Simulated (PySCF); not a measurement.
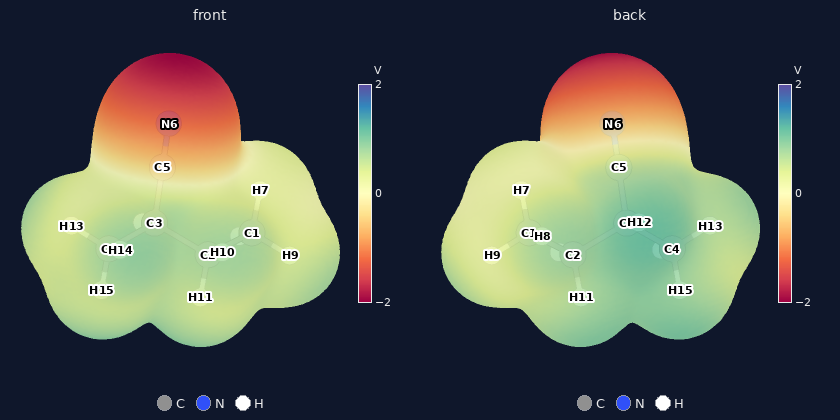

*C₅H₉N. The electrostatic potential painted on the density surface at 0.002 e/bohr³, seen from the front and from behind; red is negative and blue positive.*

Geometry: GFN2-xTB, NEB image 0 of 0 to 8.

These are results of PySCF, PBE0/pcSseg-1, SCF density, gas phase, non-relativistic, not measurements.

```yaml
atoms:
  - { symbol: C, position_ang: [1.8650, 0.6004, 0.2699] }
  - { symbol: C, position_ang: [0.6031, -0.1668, 0.6441] }
  - { symbol: C, position_ang: [-0.4407, -0.1369, -0.4836] }
  - { symbol: C, position_ang: [-1.6491, -1.0231, -0.1647] }
  - { symbol: C, position_ang: [-0.8865, 1.2211, -0.6984] }
  - { symbol: N, position_ang: [-1.2479, 2.2946, -0.8532] }
  - { symbol: H, position_ang: [1.6282, 1.6399, 0.0528] }
  - { symbol: H, position_ang: [2.3331, 0.1636, -0.6103] }
  - { symbol: H, position_ang: [2.5814, 0.5731, 1.0872] }
  - { symbol: H, position_ang: [0.1653, 0.2631, 1.5481] }
  - { symbol: H, position_ang: [0.8525, -1.2093, 0.8551] }
  - { symbol: H, position_ang: [0.0277, -0.4818, -1.4144] }
  - { symbol: H, position_ang: [-2.3799, -0.9801, -0.9697] }
  - { symbol: H, position_ang: [-2.1292, -0.6950, 0.7552] }
  - { symbol: H, position_ang: [-1.3275, -2.0548, -0.0401] }
```

Q: Where is the surface potential most negative and most positive?

A: The most negative region (about −2.0 V) lies over N6, the most positive (about +1.2 V) over H12. N6 is a likely acceptor of a hydrogen bond.

Q: What dipole moment does the calculation give?

A: Its dipole moment is 4.01 D.

The PBE0/pcSseg-1 NMR shielding run behind this (15 atoms in its input) took 56 s of wall time on one thread (processor not recorded).
